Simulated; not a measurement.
A series of calculations on AlNH4O

## 1. Relaxation

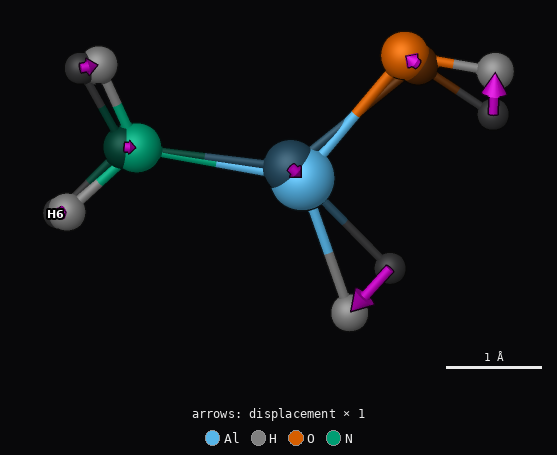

A relaxation of AlNH4O. The starting structure is drawn faded, the final one solid; purple arrows show the displacements, at their true length. The two geometries are superimposed by the best rigid fit.

A ball-and-stick model, seen from a free direction.

The run was meant to prepare an end point of a later path (reaction) calculation, from a guessed geometry; whether the relaxed structure still is that end point isn't judged here.

Level of theory: RKS PBE/6-31G* in the program. Settings: no spin polarisation; force threshold 0.03 eV/Å; at most 50 steps.

**What happened in the run?**

An H atom moves most after the best rigid fit: 0.66 Å. By element the largest moves are H 0.66 Å, O 0.18 Å, Al 0.17 Å, N 0.14 Å. Some distances before and after: Al–H 1.550 → 1.599 Å, Al–O 1.743 → 1.731 Å, Al–N 1.777 → 1.784 Å. Among the angles between lasting bonds that change: H–Al–O 87.2° → 123.0°, H–Al–N 140.8° → 120.3°, O–Al–N 131.9° → 116.7°. Over 7 geometry steps the energy falls by 15.2 kcal/mol. Largest force component: 1.4 eV/Å at the start, 0.02 eV/Å at the end.

## 2. Relaxation

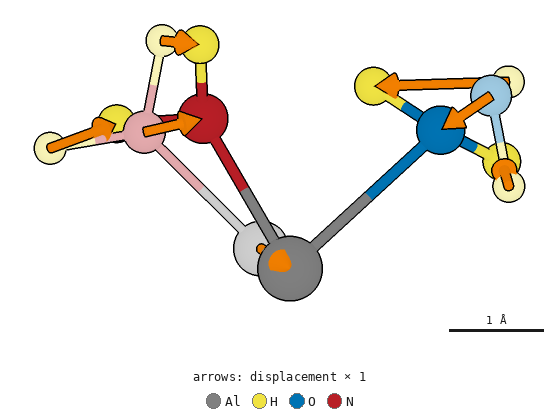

This is a relaxation of AlNH4O. The starting structure is drawn faded, the final one solid; orange arrows show the displacements, at their true length. The two geometries are superimposed by the best rigid fit.

The picture is a ball-and-stick view, seen face on.

The run was meant to prepare an end point of a later path (reaction) calculation, from a guessed geometry; whether the relaxed structure still is that end point isn't judged here.

Theory: RKS PBE/6-31G* in the program. Set-up: no spin polarisation; force threshold 0.03 eV/Å; at most 50 steps.

What happened in the run?

Answer. An H atom moves most after the best rigid fit: 1.54 Å. By element the largest moves are H 1.54 Å, Al 0.77 Å, N 0.68 Å, O 0.67 Å. Some distances before and after: Al–H 3.257 → 2.283 Å, Al–O 2.972 → 2.204 Å, Al–N 1.824 → 1.900 Å, H–O 0.980 → 1.010 Å. New bonds form, among them: Al–O (2.97 → 2.20 Å). Bond angles that change, for instance: Al–N–H 125.0° → 119.2°, H–O–H 102.2° → 106.6°, Al–N–H 125.8° → 121.7°. Over 21 accepted moves (24 points after the start) the energy falls by 6.02 kcal/mol. Largest force component: 0.48 eV/Å at the start, 0.023 eV/Å at the end. The line search rejected the trial steps at points 9, 14, 22 of the run, counted from 0. The run took 45 s on 1 thread of Arm Neoverse V1, with other jobs on the host, peak memory 0.12 GiB.

Limits of the set-up: the start holds two separate molecules, 2.8 Å apart at their closest, whose relative position is a soft coordinate and is computed without a dispersion correction.

## 3. Path

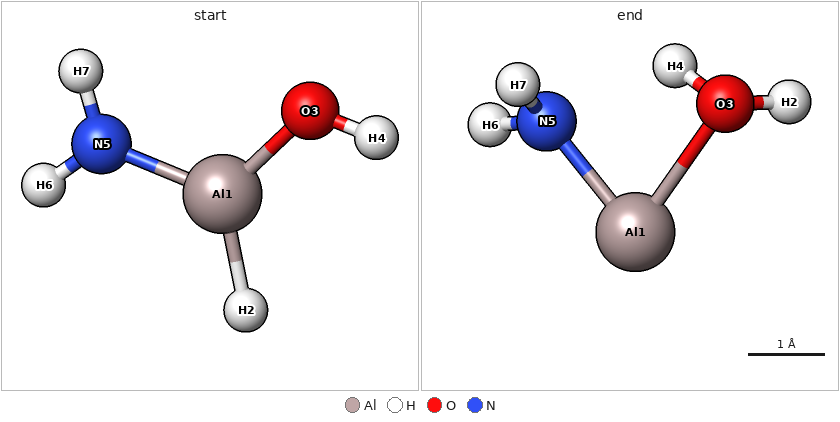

The two relaxed end points of a path for AlNH4O. A ball-and-stick model, seen at a tilt.

Method: RKS PBE/6-31G*.

Run with 9 movable images; climbing image; force threshold 0.03 eV/Å; iteration limit 60.

Start:
```xyz
7

Al    0.1368   -0.2667    0.2315
H    -0.0048   -0.7379    1.7527
O     1.6657    0.0047   -0.5339
H     2.4632   -0.1423    0.0042
N    -1.3171    0.0054   -0.7654
H    -2.2717   -0.1197   -0.4323
H    -1.3117    0.3047   -1.7391
```

End:
```xyz
7

Al   -0.6189    0.6995    0.9351
H     1.6921   -0.6823    0.9424
O     1.3127   -0.1064    0.2452
H     0.7004   -0.6887   -0.3080
N    -1.0382   -0.0828   -0.7454
H    -1.9950   -0.4071   -0.9219
H    -0.6929    0.3159   -1.6298
```

Question: Predict the minimum-energy path and its barrier.

Answer: Forward barrier 61.0 kcal/mol, backward barrier 22.5 kcal/mol, with image 5 at the top; the reaction energy is +38.5 kcal/mol. A hydrogen atom shifts from one atom to another. Breaking: Al1–H2 (1.60 → 1.72 at the top → 2.69 Å). Forming: H2–O3 (2.93 → 1.40 at the top → 0.98 Å). The band converged in 12 iterations, with a climbing image at the top. At the top, the vibrational analysis gives one imaginary mode (1204i cm⁻¹), as a transition state must have.

Energies of the converged images:

```tsv
image	path (Å)	E (kcal/mol)
0	0.00	0.0
1	0.45	1.3
2	0.90	5.9
3	1.35	19.4
4	1.80	44.2
5	2.24	61.0
6	2.73	44.6
7	3.21	40.2
8	3.69	39.2
9	4.18	38.8
10	4.66	38.5
```

The geometry at the top of the path:

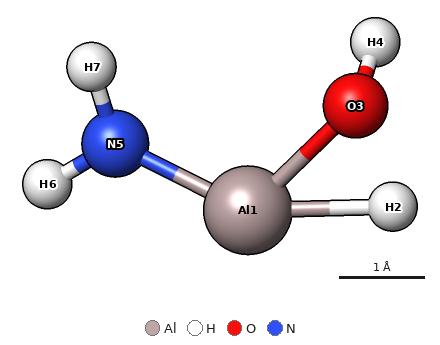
